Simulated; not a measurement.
```xyz
12

H    -0.2538   -0.7527   -2.8661
H    -0.0531   -0.3354   -2.2751
C     1.0553   -0.4569    1.1865
N     0.3449    0.6791    0.6463
C    -1.0361    0.7308    1.0673
H     2.1056   -0.4141    0.8918
H     0.6342   -1.3787    0.7741
H     1.0052   -0.5334    2.2859
H     0.8174    1.5364    0.8994
H    -1.5761   -0.1234    0.6481
H    -1.5082    1.6383    0.6859
H    -1.1707    0.7022    2.1619
```

Geometry: rigid move from PBE0-D4/def2-TZVP.

These are results of an electronic-structure code, RKS PBE0-D4/def2-TZVPPD, not measurements.

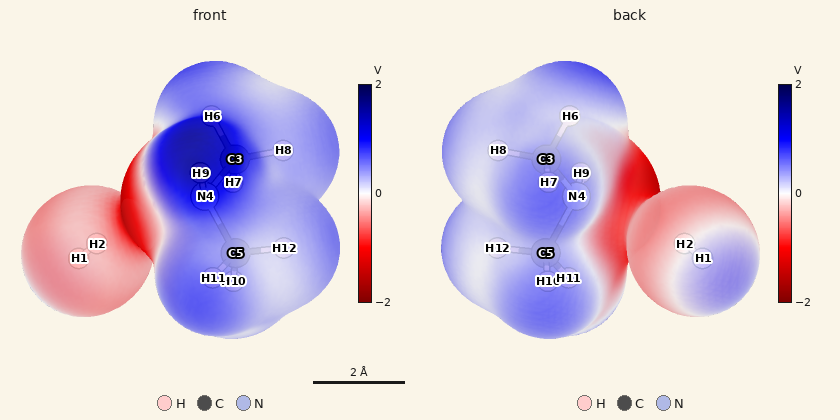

H2···C2H7N (SMILES [H][H].CNC). The electrostatic potential painted on the density surface at 0.002 e/bohr³, seen from the front and from behind; red is negative and blue positive.

Q: Where is the surface potential most negative and most positive?

A: The most negative region (about −1.4 V) lies over N4, the most positive (about +1.5 V) over H9. N4 is a likely acceptor of a hydrogen bond.

A run of the PBE0-D4/def2-TZVPPD calculation behind this (12 atoms in its input) took 1.6 s of wall time on 4 threads of Arm Neoverse V2. Launch command: `dft run in.yaml --threads 4 --pin off --events-out ev --progress --plain --max-ram 9574MiB`. The host was shared with other jobs. The program was a development build.
